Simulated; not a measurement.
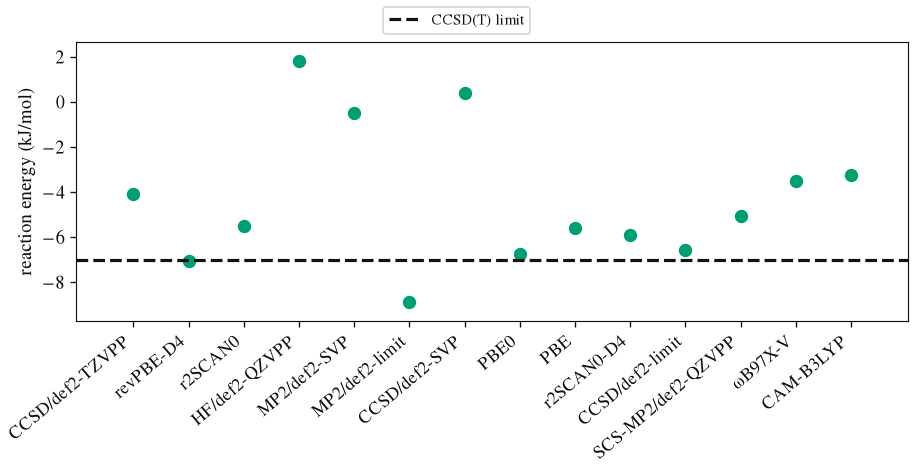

Electronic reaction energy of CH₆B₂O (CBBO) + NH₃ (N) → CH₇B₂N (CBBN) + H₂O (O) (SMILES in brackets) at several levels (functionals in def2-TZVPP unless a basis is named), isolated molecules at PBE0-D4 triple-zeta geometries, minima by their frequencies, no zero-point or thermal terms. The line is frozen-core CCSD(T) at the basis limit (MP2 extrapolated from triple and quadruple zeta, plus CCSD(T) less MP2 in a smaller set). No dispersion term is added to r2SCAN0, PBE0, PBE and CAM-B3LYP. The distance of CCSD/def2-TZVPP, MP2/def2-SVP, CCSD/def2-SVP and SCS-MP2/def2-QZVPP to the limit includes basis error.

Question: What range do the values span, the line included?

Answer: From −8.9 kJ/mol (MP2/def2-limit) to 1.8 kJ/mol (HF/def2-QZVPP).

Question: Give the values.

Answer:
```
             level  kJ/mol  less CCSD(T) limit
   CCSD/def2-TZVPP    −4.1                 2.9
         revPBE-D4    −7.1                 0.0
           r2SCAN0    −5.5                 1.5
     HF/def2-QZVPP     1.8                 8.8
      MP2/def2-SVP    −0.5                 6.5
    MP2/def2-limit    −8.9                −1.8
     CCSD/def2-SVP     0.4                 7.4
              PBE0    −6.8                 0.3
               PBE    −5.6                 1.4
        r2SCAN0-D4    −5.9                 1.1
   CCSD/def2-limit    −6.6                 0.5
SCS-MP2/def2-QZVPP    −5.1                 2.0
           ωB97X-V    −3.5                 3.5
         CAM-B3LYP    −3.2                 3.8
     CCSD(T) limit    −7.0                 0.0
```

Known limits of this run: one conformer of each flexible molecule.
